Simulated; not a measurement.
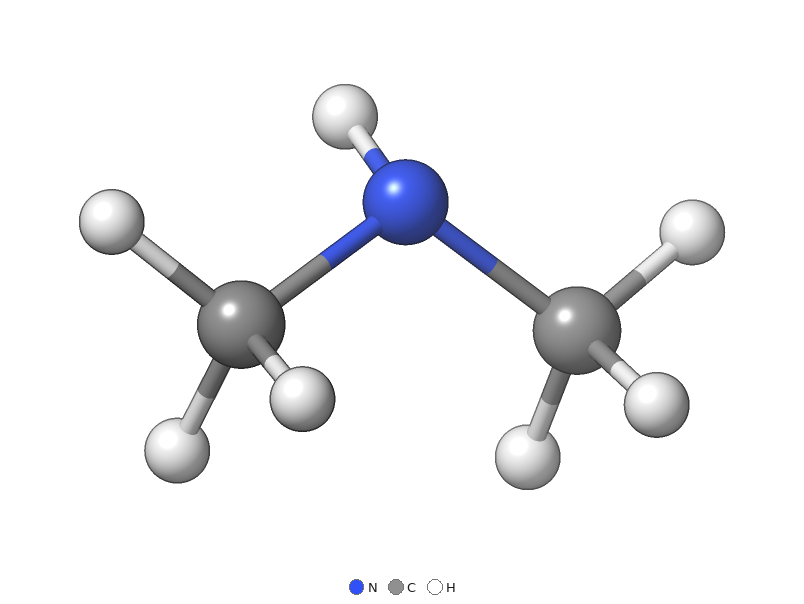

Computed geometry: PBE0-D4/def2-TZVP optimisation. Method: RKS PBE0-D4/def2-TZVP.

What is the dipole moment?

Answer. 0.96 D.

What is the harmonic zero-point energy?

Answer. 242.9 kJ/mol.

Estimate the dispersion correction.

Answer. −9.7 kJ/mol.

Time and hardware: the PBE0-D4/def2-TZVP vibrational analysis behind this (10 atoms in its input) needed 60 s on 8 threads of Intel Xeon at 2.5 GHz. The host was shared with other jobs. The program was a development build.
